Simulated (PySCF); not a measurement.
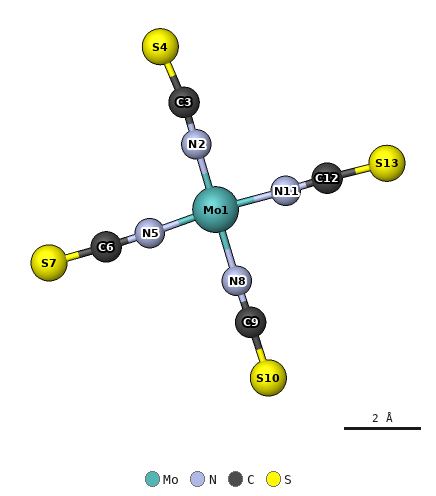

The input geometry (ball-and-stick view, seen on its broad side; atoms are numbered from 1 in the order of the input). Sticks mark near contacts.

Geometry relaxation, with input and output: C4MoN4S4

C4MoN4S4 (Mo(NCS)4), SMILES S=C=[N][Mo]([N]=C=S)([N]=C=S)[N]=C=S, computed with PBE0-D3(BJ)/def2-SVP geometry optimisation, gas phase (PySCF 2.14.0).

It belongs to a series of runs on one base structure; here: ligand (all four): Cl to NCS.

### Input
```
{"job": {"xc": "PBE0", "basis": "def2-SVP", "d3": "d3bj", "grid": 1, "maxiter": 30, "shake": 0.03, "kind": "geom"}, "charge": 0, "multiplicity": 1}
Mo     0.053200    -0.076940     0.016360
N      0.484370    -1.274320     1.323570
C      0.774820    -2.063980     2.134270
S      1.370050    -3.084890     3.230770
N      1.626160     0.900650     0.220430
C      2.663990     1.508930     0.393400
S      4.061100     2.232300     0.591460
N     -0.467020     1.277930    -1.337990
C     -0.830030     2.078590    -2.099980
S     -1.237630     3.098560    -3.213230
N     -1.675500    -0.931600    -0.220330
C     -2.670190    -1.496630    -0.382140
S     -4.122690    -2.220700    -0.634380
```

The first line tells a small driver script what to run in PySCF; the rest is the geometry in Å.

Run as:
```bash
OMP_NUM_THREADS=1 python <driver script> task.json out
```

### Log
```
step   0  E = -2030.66668185  max force = 0.133804
step   1  E = -2030.69088126  max force = 0.056293
step   2  E = -2030.69515072  max force = 0.017161
step   3  E = -2030.69592599  max force = 0.026864
step   4  E = -2030.69761288  max force = 0.003434
step   5  E = -2030.69769895  max force = 0.001377
step   6  E = -2030.69774989  max force = 0.001195
step   7  E = -2030.69776403  max force = 0.000926
step   8  E = -2030.69777868  max force = 0.000463
step   9  E = -2030.69778304  max force = 0.000475
step  10  E = -2030.69778533  max force = 0.000422
optimisation converged
```

### Trajectory as extended XYZ (Å, eV, eV/Å), 11 frames, from step=0 to step=10
```
13
Properties=species:S:1:pos:R:3:forces:R:3 step=0 energy=-55257.25496
Mo    0.0532   -0.0769    0.0164   -1.8373   2.0120  -2.9194
N     0.4844   -1.2743    1.3236   -0.5248   0.4520  -0.4269
C     0.7748   -2.0640    2.1343    2.5015  -4.1308   4.5078
S     1.3700   -3.0849    3.2308   -1.0282   1.2136  -1.3778
N     1.6262    0.9006    0.2204    2.3992   1.2749   0.6387
C     2.6640    1.5089    0.3934    0.7398   0.1268  -0.0460
S     4.0611    2.2323    0.5915   -1.1083  -0.4398  -0.1154
N    -0.4670    1.2779   -1.3380    0.9346  -2.9513   2.9668
C    -0.8300    2.0786   -2.1000   -0.8861   2.3640  -2.7308
S    -1.2376    3.0986   -3.2132   -0.3025   0.5527  -0.3532
N    -1.6755   -0.9316   -0.2203    3.6116   1.7949   0.6050
C    -2.6702   -1.4966   -0.3821   -6.8805  -3.3173  -1.1823
S    -4.1227   -2.2207   -0.6344    2.3810   1.0482   0.4336
13
Properties=species:S:1:pos:R:3:forces:R:3 step=1 energy=-55257.91346
Mo    0.0459   -0.0592   -0.0121   -1.1955   0.9636  -1.4033
N     0.5412   -1.2715    1.3504   -0.3328  -0.4395   0.2354
C     0.8683   -2.0623    2.1885    1.1378  -1.1269   1.3970
S     1.4511   -3.0564    3.2791   -0.5860   0.5675  -0.6799
N     1.6784    0.8852    0.2513    1.0529   0.6970   0.1964
C     2.7244    1.4619    0.4539    0.2027  -0.1049  -0.0733
S     4.1143    2.1555    0.6946   -0.4148  -0.1027  -0.0340
N    -0.5162    1.2735   -1.3753    0.4398  -0.9609   1.1895
C    -0.9103    2.0800   -2.1590   -0.1540   0.6322  -0.9925
S    -1.3681    3.1026   -3.2609   -0.1086   0.0993   0.0636
N    -1.7062   -0.9073   -0.2636    1.3929   0.3479   0.3448
C    -2.7350   -1.4734   -0.4367   -2.8947  -1.1937  -0.5122
S    -4.1572   -2.1807   -0.6880    1.4603   0.6212   0.2687
13
Properties=species:S:1:pos:R:3:forces:R:3 step=2 energy=-55258.02963
Mo    0.0686   -0.0543   -0.0092   -0.8824   0.5612  -0.8162
N     0.4898   -1.3280    1.3585    0.1875  -0.3993   0.4453
C     0.7679   -2.1507    2.1984    0.4248  -0.0721   0.2053
S     1.2394   -3.1862    3.2804   -0.2467   0.1321  -0.1826
N     1.6967    0.9494    0.1986    0.5548   0.0680   0.3410
C     2.7258    1.5609    0.3627    0.0578  -0.0983  -0.0769
S     4.0838    2.3150    0.5593   -0.0722   0.0422   0.0126
N    -0.4569    1.2887   -1.3601   -0.1523  -0.2809   0.2995
C    -0.8335    2.1145   -2.1499    0.1062  -0.0035  -0.2716
S    -1.2810    3.1642   -3.2312   -0.0341  -0.0090   0.1304
N    -1.6710   -0.9382   -0.2231    0.3336   0.0435  -0.0474
C    -2.7071   -1.5270   -0.3746   -0.7905  -0.1710  -0.1317
S    -4.0916   -2.2604   -0.5876    0.5134   0.1871   0.0924
13
Properties=species:S:1:pos:R:3:forces:R:3 step=3 energy=-55258.05073
Mo    0.0368   -0.0296   -0.0522    0.0295  -0.0750   0.2363
N     0.5660   -1.2758    1.3493   -0.0457  -0.5642   0.3704
C     0.9002   -2.0673    2.2063   -0.3437   0.9130  -0.9409
S     1.3423   -3.0769    3.2988    0.2023  -0.4940   0.5334
N     1.7367    0.8863    0.2504   -0.1615   0.0720  -0.2032
C     2.7827    1.4456    0.4619   -0.2050  -0.1064  -0.0463
S     4.1404    2.1683    0.7317    0.2828   0.1500   0.0606
N    -0.5289    1.2532   -1.3915   -0.0160   0.5683  -0.4185
C    -0.9355    2.0628   -2.1945    0.1260  -0.1841   0.1588
S    -1.4552    3.1098   -3.2414    0.0367  -0.0956   0.0981
N    -1.6958   -0.8892   -0.2868   -0.3320  -0.4626   0.0708
C    -2.7545   -1.4582   -0.4493    1.3814   0.7927   0.2324
S    -4.1044   -2.1812   -0.6604   -0.9549  -0.5141  -0.1519
13
Properties=species:S:1:pos:R:3:forces:R:3 step=4 energy=-55258.09663
Mo    0.0467   -0.0331   -0.0396   -0.0714   0.1491  -0.0144
N     0.5302   -1.3078    1.3529    0.0238  -0.1346   0.0654
C     0.8349   -2.1113    2.2018   -0.0037   0.1766  -0.1416
S     1.2513   -3.1481    3.2985   -0.0109  -0.0449   0.0411
N     1.7309    0.9185    0.2228   -0.0016  -0.0452   0.0087
C     2.7703    1.5021    0.4103   -0.0577  -0.0398  -0.0255
S     4.1235    2.2545    0.6488    0.0142   0.0178   0.0059
N    -0.4953    1.2759   -1.3853    0.0383  -0.0302   0.0748
C    -0.8818    2.0917   -2.1840    0.0257   0.0111  -0.0572
S    -1.3753    3.1482   -3.2324   -0.0030  -0.0080   0.0235
N    -1.6803   -0.9150   -0.2572    0.0074  -0.1270   0.0011
C    -2.7293   -1.4914   -0.4072   -0.0092   0.0602   0.0094
S    -4.0951   -2.2362   -0.6073    0.0480   0.0149   0.0087
13
Properties=species:S:1:pos:R:3:forces:R:3 step=5 energy=-55258.09898
Mo    0.0418   -0.0295   -0.0399   -0.0598   0.0708   0.0238
N     0.5278   -1.3091    1.3484    0.0240  -0.0625   0.0117
C     0.8325   -2.1112    2.1969    0.0020   0.0611  -0.0346
S     1.2389   -3.1514    3.2960   -0.0093  -0.0049   0.0028
N     1.7269    0.9160    0.2215    0.0097  -0.0405   0.0113
C     2.7658    1.5001    0.4066    0.0021   0.0052  -0.0089
S     4.1171    2.2575    0.6432   -0.0033   0.0004   0.0006
N    -0.4909    1.2800   -1.3835    0.0019  -0.0048   0.0213
C    -0.8693    2.0975   -2.1849    0.0122   0.0203  -0.0428
S    -1.3563    3.1580   -3.2316    0.0027  -0.0103   0.0158
N    -1.6803   -0.9201   -0.2551    0.0218  -0.0673  -0.0131
C    -2.7297   -1.4958   -0.4009   -0.0168   0.0284   0.0088
S    -4.0937   -2.2441   -0.5945    0.0129   0.0040   0.0032
13
Properties=species:S:1:pos:R:3:forces:R:3 step=6 energy=-55258.10036
Mo    0.0311   -0.0238   -0.0383   -0.0239   0.0153   0.0395
N     0.5263   -1.3108    1.3416   -0.0009   0.0268  -0.0615
C     0.8346   -2.1095    2.1899   -0.0004  -0.0461   0.0577
S     1.2342   -3.1508    3.2917    0.0034   0.0147  -0.0129
N     1.7221    0.9090    0.2251    0.0109  -0.0152  -0.0015
C     2.7618    1.4918    0.4082    0.0142   0.0215   0.0006
S     4.1119    2.2521    0.6439   -0.0051  -0.0093  -0.0019
N    -0.4901    1.2882   -1.3829   -0.0183  -0.0022  -0.0040
C    -0.8545    2.1072   -2.1899    0.0138  -0.0078   0.0111
S    -1.3282    3.1713   -3.2379    0.0000   0.0059  -0.0113
N    -1.6841   -0.9270   -0.2543    0.0317   0.0025  -0.0234
C    -2.7355   -1.5000   -0.3948   -0.0134  -0.0063   0.0087
S    -4.0991   -2.2497   -0.5800   -0.0120   0.0002  -0.0011
13
Properties=species:S:1:pos:R:3:forces:R:3 step=7 energy=-55258.10075
Mo    0.0249   -0.0214   -0.0347    0.0022  -0.0026   0.0405
N     0.5240   -1.3134    1.3388   -0.0045   0.0216  -0.0441
C     0.8351   -2.1113    2.1869   -0.0009  -0.0420   0.0476
S     1.2381   -3.1514    3.2885    0.0039   0.0121  -0.0102
N     1.7190    0.9063    0.2287    0.0113  -0.0010  -0.0020
C     2.7593    1.4886    0.4098    0.0031   0.0103  -0.0013
S     4.1102    2.2479    0.6435    0.0011  -0.0054  -0.0007
N    -0.4909    1.2914   -1.3797   -0.0261   0.0084  -0.0155
C    -0.8465    2.1104   -2.1906    0.0125  -0.0087   0.0108
S    -1.3093    3.1745   -3.2435    0.0010   0.0033  -0.0080
N    -1.6872   -0.9287   -0.2549    0.0116   0.0105  -0.0233
C    -2.7402   -1.4993   -0.3939   -0.0091  -0.0099   0.0067
S    -4.1060   -2.2457   -0.5768   -0.0061   0.0034  -0.0005
13
Properties=species:S:1:pos:R:3:forces:R:3 step=8 energy=-55258.10115
Mo    0.0152   -0.0181   -0.0255    0.0238  -0.0103   0.0163
N     0.5188   -1.3198    1.3365   -0.0085   0.0010  -0.0037
C     0.8345   -2.1176    2.1837    0.0022  -0.0094   0.0061
S     1.2468   -3.1555    3.2834    0.0001   0.0019  -0.0010
N     1.7141    0.9028    0.2364    0.0003   0.0117   0.0015
C     2.7558    1.4841    0.4132   -0.0026  -0.0050  -0.0042
S     4.1092    2.2404    0.6418    0.0028  -0.0009   0.0002
N    -0.4927    1.2959   -1.3730   -0.0220   0.0061  -0.0058
C    -0.8326    2.1139   -2.1917    0.0116  -0.0110   0.0040
S    -1.2750    3.1759   -3.2556   -0.0002   0.0024  -0.0029
N    -1.6935   -0.9287   -0.2564   -0.0067   0.0158  -0.0124
C    -2.7497   -1.4939   -0.3946    0.0039  -0.0029   0.0023
S    -4.1204   -2.2315   -0.5760   -0.0049   0.0005  -0.0004
13
Properties=species:S:1:pos:R:3:forces:R:3 step=9 energy=-55258.10126
Mo    0.0114   -0.0167   -0.0192    0.0244  -0.0099   0.0012
N     0.5150   -1.3242    1.3371   -0.0084  -0.0071   0.0132
C     0.8325   -2.1232    2.1827    0.0052   0.0065  -0.0130
S     1.2495   -3.1615    3.2800   -0.0029  -0.0027   0.0029
N     1.7122    0.9018    0.2416   -0.0077   0.0101   0.0060
C     2.7548    1.4821    0.4155    0.0000  -0.0082  -0.0049
S     4.1101    2.2364    0.6404    0.0022   0.0008   0.0005
N    -0.4928    1.2972   -1.3685   -0.0115   0.0036   0.0012
C    -0.8242    2.1135   -2.1921    0.0071  -0.0052  -0.0067
S    -1.2559    3.1731   -3.2630   -0.0001   0.0004   0.0015
N    -1.6973   -0.9252   -0.2572   -0.0140   0.0092  -0.0012
C    -2.7554   -1.4869   -0.3963    0.0043   0.0010  -0.0010
S    -4.1292   -2.2185   -0.5788    0.0013   0.0014   0.0003
13
Properties=species:S:1:pos:R:3:forces:R:3 step=10 energy=-55258.10133
Mo    0.0089   -0.0151   -0.0121    0.0116  -0.0049  -0.0160
N     0.5098   -1.3289    1.3388   -0.0052  -0.0077   0.0183
C     0.8285   -2.1308    2.1814    0.0060   0.0123  -0.0217
S     1.2478   -3.1721    3.2749   -0.0044  -0.0044   0.0046
N     1.7108    0.9012    0.2486   -0.0122   0.0049   0.0110
C     2.7549    1.4799    0.4193    0.0043  -0.0060  -0.0040
S     4.1122    2.2317    0.6403   -0.0004   0.0002   0.0000
N    -0.4910    1.2978   -1.3647    0.0040   0.0002   0.0061
C    -0.8136    2.1114   -2.1942    0.0018  -0.0019  -0.0105
S    -1.2349    3.1676   -3.2728    0.0004  -0.0007   0.0032
N    -1.7019   -0.9182   -0.2570   -0.0133   0.0028   0.0119
C    -2.7620   -1.4756   -0.3978    0.0046   0.0045  -0.0034
S    -4.1390   -2.2010   -0.5824    0.0027   0.0007   0.0004
```

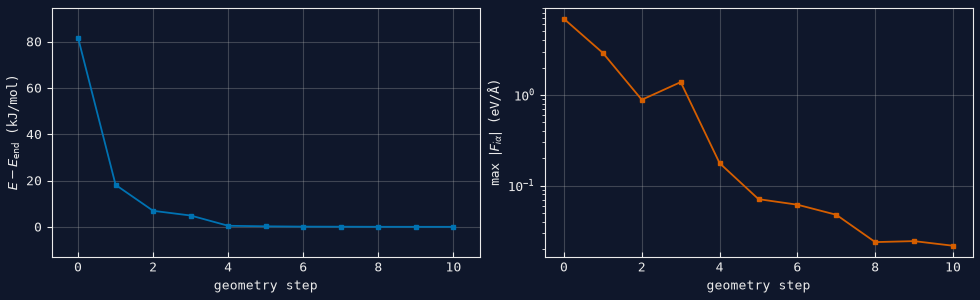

Progress of the relaxation, step by step (steps are counted from 0).

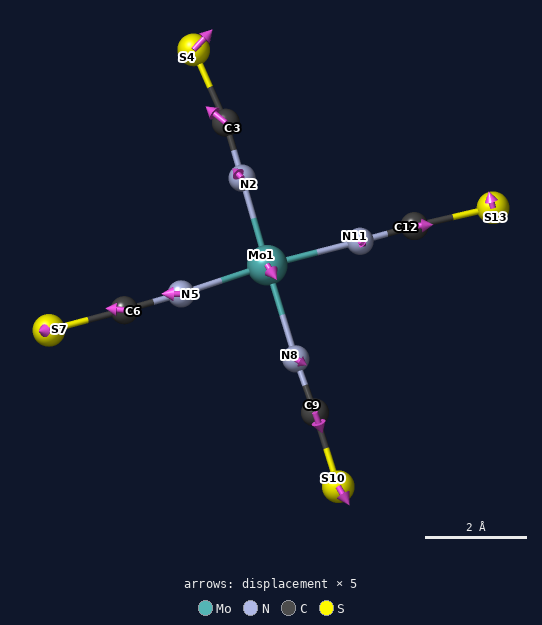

The starting structure with the displacements as pink arrows, magnified 5 times (ball-and-stick view, seen at a tilt). The two geometries are laid on each other by the best rigid fit. The largest moves after the best rigid fit, 0.11 Å, are those of C3 and S4. By element the largest moves are S 0.11 Å, C 0.11 Å, Mo 0.08 Å, N 0.08 Å. Among the contacts that change: Mo1–N2 1.824 → 1.950 Å, Mo1–N5 1.863 → 1.950 Å, C12–S13 1.642 → 1.567 Å, N11–C12 1.155 → 1.206 Å. Among the angles that change: N2–C3–S4 172.6° → 179.8°, N5–Mo1–N11 174.4° → 179.3°, N8–C9–S10 175.1° → 179.9°. The energy falls by 81.7 kJ/mol in 10 geometry steps. Largest force component: 6.9 eV/Å at the start, 0.022 eV/Å at the end. (Atoms are counted from 1 in the order of the input.)

### Summary

```json
{"quantity": "outcome", "value": "converged"}
{"quantity": "total energy", "value": "−2030.697785 hartree"}
{"quantity": "dipole moment", "value": "0.02 D"}
{"quantity": "hardware", "value": "1 CPU thread, shared host"}
{"quantity": "wall time", "value": "6.8 min"}
{"quantity": "peak memory", "value": "1.5 GiB"}
```

### Remarks

The run takes a singlet; with an open-shell metal another spin state may lie lower.

Hardware: one thread of Arm Neoverse V2. The machine was shared with other jobs.
